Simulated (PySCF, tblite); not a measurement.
# C₈H₉ClO: geometry, infrared bands and NMR shifts

What infrared bands and NMR shifts should C₈H₉ClO (`C=CC1(C=C)C[C@H]1C(=O)Cl`) show?

Computed with tblite 0.8.0 and PySCF 2.14.0, with density-fitted response routines of our own, on a single molecule in the gas phase. Atoms are numbered from 0 throughout.

## 1. The molecule as given

19 atoms, charge 0, multiplicity 1; geometry from: force field or distance geometry start.

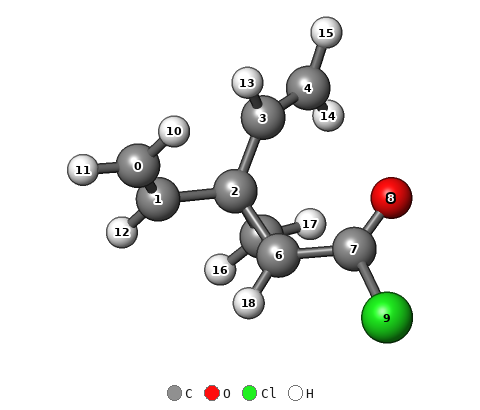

As it starts; carbon grey, oxygen red, chlorine green, hydrogen white, atoms numbered.

## 2. Optimising the geometry with GFN2-xTB

The job: settings as JSON, then the geometry in Å.

```
{"job": {"kind": "relax", "xc": "GFN2-xTB", "basis": "xTB"}, "charge": 0, "multiplicity": 1}
C     -1.890900    -1.771400    -0.443000
C     -1.058800    -1.031600    -1.182100
C     -0.178100    -0.017500    -0.475700
C     -0.868500     0.788100     0.540400
C     -0.637400     2.064000     0.809200
C      0.897300     0.653600    -1.235000
C      1.210000    -0.521000    -0.318400
C      2.000500    -0.264700     0.925400
O      1.776000     0.707900     1.625100
Cl     3.246200    -1.424800     1.339500
H     -1.985900    -1.652400     0.638500
H     -2.544300    -2.518400    -0.903300
H     -0.980300    -1.157200    -2.243400
H     -1.635600     0.306100     1.179900
H      0.088400     2.671000     0.264400
H     -1.203200     2.568200     1.605500
H      0.901800     0.453300    -2.329700
H      1.377400     1.586700    -0.903700
H      1.475700    -1.430500    -0.885900
```

On the command line:

```sh
$ OMP_NUM_THREADS=1 python probes_run.py task.json out
```

The driver reads the jobs from task.json and runs them one after another.

Output:

```text
step      E/eV     max force
  0    -822.72344    2.616
  1    -822.92288    2.534
  2    -823.00054    1.082
  3    -823.04235    0.445
  4    -823.06870    0.473
  5    -823.09105    0.451
  6    -823.11344    0.364
  7    -823.12989    0.232
  8    -823.13913    0.206
  9    -823.14539    0.164
 10    -823.15112    0.195
 11    -823.15615    0.189
 12    -823.16048    0.204
 13    -823.16480    0.175
 14    -823.16990    0.162
 15    -823.17507    0.171
 16    -823.17830    0.110
 17    -823.18048    0.112
 18    -823.18235    0.102
 19    -823.18428    0.093
 20    -823.18617    0.098
 21    -823.18799    0.099
 22    -823.18981    0.089
 23    -823.19170    0.100
 24    -823.19362    0.109
 25    -823.19549    0.103
 26    -823.19730    0.093
 27    -823.19907    0.126
 28    -823.20082    0.129
 29    -823.20265    0.100
 30    -823.20472    0.102
 31    -823.20706    0.114
 32    -823.20937    0.125
 33    -823.21124    0.101
 34    -823.21263    0.074
 35    -823.21377    0.067
 36    -823.21486    0.091
 37    -823.21586    0.081
 38    -823.21674    0.076
 39    -823.21749    0.065
 40    -823.21793    0.208
 41    -823.21868    0.087
 42    -823.21923    0.062
 43    -823.22003    0.063
 44    -823.22048    0.071
 45    -823.22141    0.068
 46    -823.22212    0.072
 47    -823.22269    0.054
 48    -823.22301    0.040
 49    -823.22323    0.039
 50    -823.22346    0.043
 51    -823.22373    0.049
 52    -823.22401    0.036
 53    -823.22428    0.041
 54    -823.22455    0.038
 55    -823.22485    0.047
 56    -823.22512    0.041
 57    -823.22530    0.025
 58    -823.22539    0.023
 59    -823.22548    0.027
 60    -823.22558    0.029
 61    -823.22567    0.028
 62    -823.22573    0.025
 63    -823.22578    0.021
 64    -823.22584    0.020
 65    -823.22589    0.018
 66    -823.22594    0.016
 67    -823.22597    0.016
 68    -823.22602    0.018
 69    -823.22607    0.018
 70    -823.22613    0.017
 71    -823.22617    0.017
 72    -823.22621    0.014
 73    -823.22626    0.015
 74    -823.22632    0.020
 75    -823.22638    0.016
 76    -823.22643    0.015
 77    -823.22647    0.019
 78    -823.22653    0.025
 79    -823.22660    0.024
 80    -823.22667    0.019
 81    -823.22674    0.019
 82    -823.22679    0.017
 83    -823.22685    0.022
 84    -823.22690    0.019
 85    -823.22695    0.018
 86    -823.22701    0.019
 87    -823.22709    0.020
 88    -823.22719    0.028
 89    -823.22728    0.024
 90    -823.22736    0.023
 91    -823.22746    0.027
 92    -823.22760    0.029
 93    -823.22781    0.036
 94    -823.22807    0.044
 95    -823.22835    0.050
 96    -823.22872    0.052
 97    -823.22894    0.112
 98    -823.22944    0.070
 99    -823.22996    0.048
100    -823.23109    0.082
101    -823.23189    0.094
102    -823.23362    0.130
103    -823.23530    0.123
104    -823.22647    0.446
105    -823.23770    0.092
106    -823.23882    0.084
107    -823.23821    0.329
108    -823.24285    0.109
109    -823.24444    0.116
110    -823.24271    0.404
111    -823.24927    0.101
112    -823.25099    0.096
113    -823.25427    0.380
114    -823.25772    0.189
115    -823.26111    0.111
116    -823.27115    0.173
117    -823.27393    0.342
118    -823.27822    0.222
119    -823.28065    0.185
120    -823.28267    0.147
121    -823.28452    0.126
122    -823.28666    0.131
123    -823.28759    0.113
124    -823.28841    0.060
125    -823.28887    0.045
126    -823.28905    0.045
127    -823.28922    0.035
128    -823.28955    0.031
129    -823.28974    0.050
130    -823.28987    0.033
131    -823.28994    0.017
132    -823.29000    0.017
133    -823.29006    0.017
134    -823.29010    0.015
135    -823.29015    0.012
136    -823.29018    0.012
137    -823.29022    0.012
138    -823.29025    0.019
139    -823.29030    0.019
140    -823.29034    0.016
141    -823.29038    0.013
142    -823.29040    0.010
143    -823.29042    0.011
144    -823.29045    0.010
145    -823.29048    0.013
146    -823.29051    0.012
147    -823.29052    0.007
```

Along the way: (not every step is listed)

| step | energy from step 0 (eV) | largest force (eV/Å) |
| --- | --- | --- |
| 0 | 0.0000 | 2.6155 |
| 1 | -0.1994 | 2.5336 |
| 2 | -0.2771 | 1.0822 |
| 3 | -0.3189 | 0.4454 |
| 4 | -0.3453 | 0.4729 |
| 5 | -0.3676 | 0.4507 |
| 6 | -0.3900 | 0.3644 |
| 7 | -0.4065 | 0.2323 |
| 8 | -0.4157 | 0.2058 |
| 21 | -0.4646 | 0.0990 |
| 34 | -0.4892 | 0.0737 |
| 47 | -0.4992 | 0.0536 |
| 60 | -0.5021 | 0.0294 |
| 73 | -0.5028 | 0.0153 |
| 86 | -0.5036 | 0.0191 |
| 99 | -0.5065 | 0.0480 |
| 112 | -0.5276 | 0.0960 |
| 125 | -0.5654 | 0.0452 |
| 138 | -0.5668 | 0.0190 |
| 142 | -0.5670 | 0.0103 |
| 143 | -0.5670 | 0.0115 |
| 144 | -0.5670 | 0.0105 |
| 145 | -0.5670 | 0.0128 |
| 146 | -0.5671 | 0.0115 |
| 147 | -0.5671 | 0.0073 |

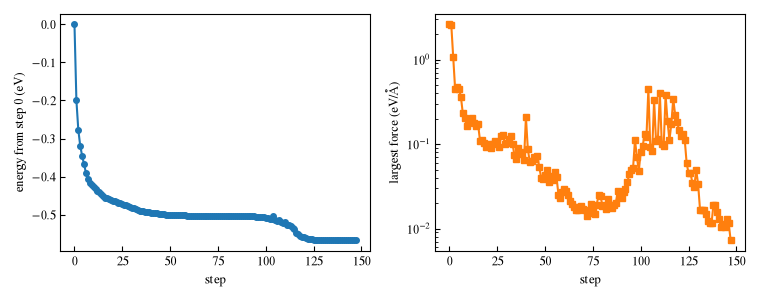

Energy and force, step by step.

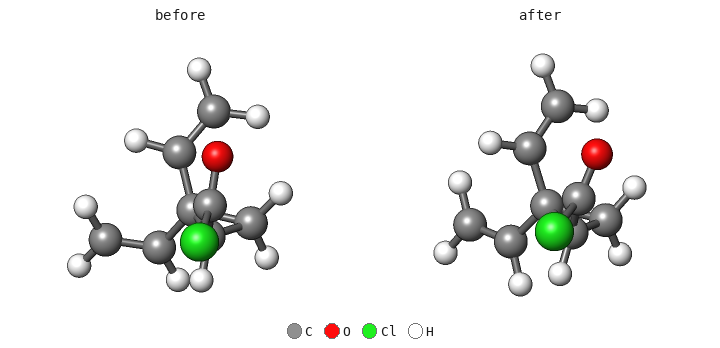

The geometry before (left) and after (right).

Distances of close pairs at the start and the end, largest changes first:

| bond | before (Å) | after (Å) | change (Å) |
| --- | --- | --- | --- |
| C2–C6 | 1.485 | 1.551 | +0.066 |
| C6–C7 | 1.496 | 1.455 | -0.041 |
| C1–C2 | 1.518 | 1.480 | -0.037 |
| C5–H16 | 1.113 | 1.079 | -0.033 |
| C7–Cl9 | 1.752 | 1.784 | +0.032 |
| C7–O8 | 1.219 | 1.188 | -0.031 |
| C3–H13 | 1.109 | 1.083 | -0.026 |
| C6–H18 | 1.104 | 1.081 | -0.024 |

The end geometry stands in the next job.

## 3. Vibrational analysis with GFN2-xTB

The job: settings as JSON, then the geometry in Å.

```
{"job": {"kind": "ir", "xc": "GFN2-xTB", "basis": "xTB"}, "charge": 0, "multiplicity": 1}
C     -2.219322    -1.366047    -0.694802
C     -0.947732    -1.165052    -0.998464
C     -0.087871    -0.125533    -0.389497
C     -0.651596     0.562860     0.800578
C     -0.873365     1.860572     0.892598
C      0.879597     0.578651    -1.281383
C      1.420048    -0.485771    -0.356891
C      2.187139    -0.053896     0.801276
O      2.199390     1.002797     1.343441
Cl     3.205462    -1.375005     1.433614
H     -2.731166    -0.772659     0.043250
H     -2.798168    -2.129712    -1.184447
H     -0.468983    -1.768868    -1.758506
H     -0.891534    -0.096252     1.625285
H     -0.655897     2.539573     0.085739
H     -1.285521     2.297994     1.784947
H      0.871340     0.356985    -2.337817
H      1.142300     1.595488    -1.034404
H      1.696075    -1.446874    -0.766815
```

Output:

```text
mode    cm-1     km/mol
  1      35.1      0.29
  2      47.8      0.07
  3      77.5      0.55
  4     126.7      1.69
  5     139.9      1.29
  6     241.6      0.41
  7     265.0      0.41
  8     279.1      0.23
  9     318.0      5.35
 10     353.2      2.14
 11     439.5      3.06
 12     445.3      0.74
 13     500.1      0.78
 14     602.5      2.74
 15     653.5      2.81
 16     692.4     31.96
 17     722.8     82.02
 18     733.0     17.09
 19     858.5      8.46
 20     894.0     70.60
 21     898.2     23.16
 22     907.6     29.17
 23     915.7     71.38
 24     977.1     16.42
 25    1015.7      4.47
 26    1017.9    106.82
 27    1025.4      5.67
 28    1028.4     14.66
 29    1069.3      2.98
 30    1083.9     14.86
 31    1107.9     79.24
 32    1217.7     25.05
 33    1271.2      6.91
 34    1290.0     19.17
 35    1317.1     50.52
 36    1359.7     41.84
 37    1405.0      0.56
 38    1412.1      0.91
 39    1441.3     18.82
 40    1694.3      5.53
 41    1709.9      2.86
 42    1812.8    351.43
 43    3053.3     18.64
 44    3054.4     32.76
 45    3076.8     15.61
 46    3091.4     10.14
 47    3111.8      8.19
 48    3113.2     10.05
 49    3115.0     10.85
 50    3138.4     28.50
 51    3140.0     33.12
```

Which atoms move in the most intense modes:

| cm⁻¹ | km/mol | atoms |
| --- | --- | --- |
| 723 | 82.0 | C7 34 %, C6 18 % |
| 894 | 70.6 | H16 20 %, H18 15 %, C7 13 %, C5 11 % |
| 916 | 71.4 | H16 22 %, H17 18 %, C5 15 % |
| 1018 | 106.8 | H13 17 %, H14 16 %, H18 16 % |
| 1108 | 79.2 | H18 39 %, C6 21 % |
| 1317 | 50.5 | H12 30 %, H18 21 %, C2 18 %, C6 12 % |
| 1360 | 41.8 | C2 23 %, H16 18 %, C6 17 %, H17 14 % |
| 1813 | 351.4 | C7 61 %, O8 38 % |

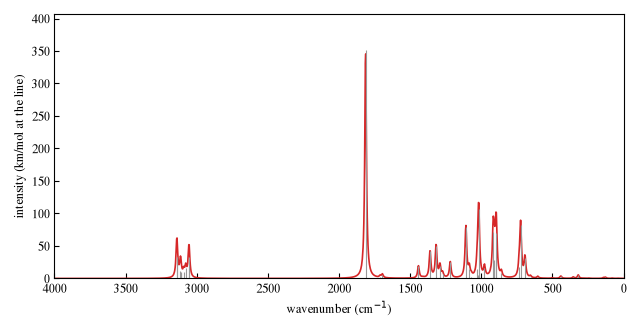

The infrared spectrum from these modes, unscaled. Lines are broadened to a width of 14 cm⁻¹ (Lorentzian).

## 4. NMR shieldings: PBE0/pcSseg-1

Same as in step 3 but for these lines:

```diff
@@ -1,2 +1,2 @@
-{"job": {"kind": "ir", "xc": "GFN2-xTB", "basis": "xTB"}, "charge": 0, "multiplicity": 1}
+{"job": {"kind": "nmr", "xc": "PBE0", "basis": "pcSseg-1"}, "charge": 0, "multiplicity": 1}
 C     -2.219322    -1.366047    -0.694802
```

Level: GIAO PBE0/pcSseg-1 NMR shielding, non-relativistic, gas phase.

Output:

```text
coarse grid: 16984 points
cycle   1  E = -844.7290652756  dE =  1.701e+00  |g| = 8.599e-01  |ddm| = 4.113e+00
cycle   2  E = -844.1844399623  dE =  5.446e-01  |g| = 1.899e+00  |ddm| = 2.173e+00
cycle   3  E = -844.8728180134  dE = -6.884e-01  |g| = 2.156e-01  |ddm| = 1.687e+00
cycle   4  E = -844.8832273601  dE = -1.041e-02  |g| = 7.846e-02  |ddm| = 2.917e-01
cycle   5  E = -844.8844282859  dE = -1.201e-03  |g| = 2.581e-02  |ddm| = 9.599e-02
cycle   6  E = -844.8845877733  dE = -1.595e-04  |g| = 6.297e-03  |ddm| = 3.358e-02
cycle   7  E = -844.8845973815  dE = -9.608e-06  |g| = 1.745e-03  |ddm| = 8.175e-03
final grid: 160968 points
cycle   8  E = -844.9562860145  dE = -4.732e-05  |g| = 1.465e-02  |ddm| = 5.260e-02
cycle   9  E = -844.9561854167  dE =  1.006e-04  |g| = 2.735e-02  |ddm| = 3.274e-02
cycle  10  E = -844.9563278745  dE = -1.425e-04  |g| = 3.695e-03  |ddm| = 2.279e-02
cycle  11  E = -844.9563308653  dE = -2.991e-06  |g| = 3.848e-04  |ddm| = 3.296e-03
cycle  12  E = -844.9563308909  dE = -2.554e-08  |g| = 1.749e-04  |ddm| = 5.553e-04
cycle  13  E = -844.9563308978  dE = -6.929e-09  |g| = 5.185e-05  |ddm| = 1.898e-04
cycle  14  E = -844.9563308983  dE = -5.466e-10  |g| = 2.171e-05  |ddm| = 6.477e-05
converged SCF energy = -844.9563308983

GIAO shielding tensors (ppm)
atom      isotropic    diamagn.    paramagn.     s11        s22        s33       span
  0 C       62.825     255.420    -192.595    -50.711     70.616    168.569    219.280
  1 C       37.849     250.638    -212.788    -79.805     55.120    138.233    218.038
  2 C      139.323     252.909    -113.586    100.289    143.980    173.699     73.410
  3 C       46.972     253.647    -206.675    -71.210     54.364    157.762    228.972
  4 C       54.723     255.433    -200.710    -69.063     66.613    166.618    235.682
  5 C      161.724     252.884     -91.159    138.721    164.867    181.584     42.863
  6 C      145.964     257.957    -111.992    117.377    127.689    192.828     75.452
  7 C        8.272     248.419    -240.147    -96.929     51.325     70.420    167.349
  8 O     -229.752     399.963    -629.715   -609.761   -336.089    256.595    866.356
  9 Cl     446.567    1145.511    -698.944     51.210    315.697    972.795    921.586
 10 H       26.055      32.242      -6.187     22.568     24.191     31.406      8.838
 11 H       26.088      28.023      -1.935     23.291     25.042     29.930      6.638
 12 H       26.147      32.122      -5.975     23.531     23.938     30.973      7.441
 13 H       25.622      32.997      -7.375     23.903     25.048     27.915      4.012
 14 H       26.016      32.673      -6.657     21.338     25.159     31.550     10.212
 15 H       25.814      29.826      -4.011     22.176     25.412     29.855      7.679
 16 H       30.483      32.449      -1.966     25.171     27.120     39.159     13.988
 17 H       29.759      33.106      -3.347     25.328     27.636     36.313     10.985
 18 H       29.418      33.969      -4.551     22.451     30.319     35.485     13.035
```

Wall time 46 s (1 thread of Arm Neoverse V1, shared host); peak memory 1.1 GiB.

The references, computed at this level on geometries of the same kind, shield at (ppm): 1H TMS 31.72, 13C TMS 186.9, 17O H2O 336.1, 35Cl HCl 950. Their shielding less the atom's gives the shift. The references are single molecules in the gas phase, so shifts against H2O, NH3 or PH3 are not on the usual liquid scales.

| atoms | environment | σ (ppm) | δ (ppm) | δ scaled to CDCl3 |
| --- | --- | --- | --- | --- |
| C7 | carbonyl carbon | 8.3 | 178.7 | 172.5 |
| C1 | alkene CH | 37.8 | 149.1 | 143.6 |
| C3 | alkene CH | 47.0 | 140.0 | 134.7 |
| C4 | terminal =CH2 carbon | 54.7 | 132.2 | 127.1 |
| C0 | terminal =CH2 carbon | 62.8 | 124.1 | 119.2 |
| C2 | three-membered-ring carbon | 139.3 | 47.6 | 44.5 |
| C6 | three-membered-ring carbon | 146.0 | 41.0 | 38.1 |
| C5 | three-membered-ring carbon | 161.7 | 25.2 | 22.7 |
| H13 | hydrogen on an alkene CH | 25.62 | 6.09 | 5.85 |
| H15 | hydrogen on a terminal =CH2 carbon | 25.81 | 5.90 | 5.67 |
| H14 | hydrogen on a terminal =CH2 carbon | 26.02 | 5.70 | 5.48 |
| H10 | hydrogen on a terminal =CH2 carbon | 26.05 | 5.66 | 5.44 |
| H11 | hydrogen on a terminal =CH2 carbon | 26.09 | 5.63 | 5.41 |
| H12 | hydrogen on an alkene CH | 26.15 | 5.57 | 5.36 |
| H18 | hydrogen on a three-membered-ring carbon | 29.42 | 2.30 | 2.27 |
| H17 | hydrogen on a three-membered-ring carbon | 29.76 | 1.96 | 1.95 |
| H16 | hydrogen on a three-membered-ring carbon | 30.48 | 1.23 | 1.27 |
| O8 | carbonyl oxygen | -229.8 | 565.8 | – |
| Cl9 | chlorine bonded to C | 447 | 503 | – |

The scaled column applies a straight-line fit of computed shieldings to shifts measured in CDCl3, with any fitted terms for Cl, Br or S neighbours (root-mean-square error 0.16 ppm for H, 1.9 ppm for C).

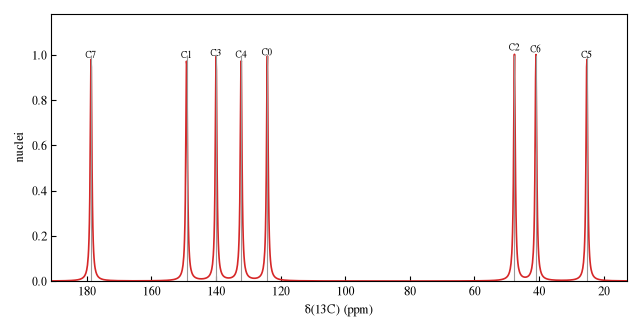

13C lines at the computed shifts, without couplings. Lines are broadened to a width of 0.61 ppm (Lorentzian).

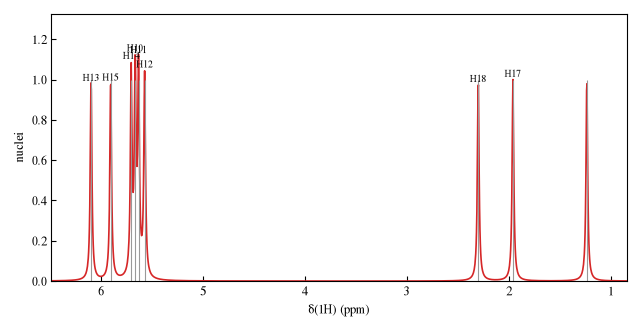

1H lines at the computed shifts, without couplings. Lines are broadened to a width of 0.02 ppm (Lorentzian).

The run also stored atomic charges by several schemes (e):

| atoms | Mulliken | IAO | Hirshfeld | ESP fit |
| --- | --- | --- | --- | --- |
| C0 | -0.10 | -0.32 | -0.10 | -0.34 |
| C1 | -0.06 | -0.14 | -0.04 | -0.34 |
| C2 | -0.41 | 0.04 | 0.02 | 0.27 |
| C3 | -0.16 | -0.15 | -0.04 | -0.10 |
| C4 | -0.07 | -0.29 | -0.08 | -0.37 |
| C5 | 0.00 | -0.27 | -0.07 | -0.26 |
| C6 | -0.20 | -0.20 | -0.05 | -0.15 |
| C7 | 0.33 | 0.36 | 0.18 | 0.38 |
| O8 | -0.30 | -0.36 | -0.20 | -0.34 |
| Cl9 | -0.14 | -0.11 | -0.08 | -0.16 |

IAO charges:

C0 -0.32; C1 -0.14; C2 0.04; C3 -0.15; C4 -0.29; C5 -0.27; C6 -0.20; C7 0.36; O8 -0.36; Cl9 -0.11; H10 0.15; H11 0.16; H12 0.14; H13 0.15; H14 0.15; H15 0.16; H16 0.16; H17 0.17; H18 0.17

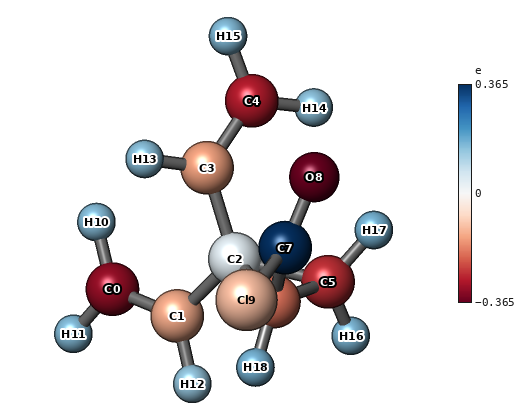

IAO charges, as colours on the atoms.

Mayer bond orders: C0–C1 1.99, C1–C2 1.03, C2–C3 1.04, C3–C4 1.98, C2–C5 0.94, C5–C6 0.89, C6–C7 0.96, C7–O8 2.06, C7–Cl9 0.95, C6–C2 0.82.

Ring of atoms C2, C5, C6: NICS(0) -42.2, NICS(1) -7.8, NICS(1)zz -20.3 ppm.

In rings of three or four atoms NICS is ruled by the nearby σ bonds, so it says little on aromaticity.

## 5. Outcome

```
                                 quantity                                                     value
strongest single infrared mode (GFN2-xTB)                                     1813 cm⁻¹, 351 km/mol
             zero-point energy (GFN2-xTB)                                             90.5 kcal/mol
   13C shifts against TMS (PBE0/pcSseg-1)   178.7, 149.1, 140.0, 132.2, 124.1, 47.6, 41.0, 25.2 ppm
    1H shifts against TMS (PBE0/pcSseg-1)  6.09, 5.90, 5.70, 5.66, 5.63, 5.57, 2.30, 1.96, 1.23 ppm
   17O shifts against H2O (PBE0/pcSseg-1)                                                 565.8 ppm
  35Cl shifts against HCl (PBE0/pcSseg-1)                                                   503 ppm
```

In words: Relaxing lowered the energy by 0.567 eV in 147 steps; the bonded pair that moved most is C2–C6, from 1.485 to 1.551 Å. All 51 modes are real, so the xTB geometry is a minimum. The strongest single mode, at 1813 cm⁻¹, moves mainly C7 and O8. Unscaled tight-binding wavenumbers are off by several per cent, some by more. Its intensities can rank the bands wrongly. At PBE0/pcSseg-1: Shielding is most anisotropic at Cl9 (span 922 ppm, paramagnetic term -699 ppm).
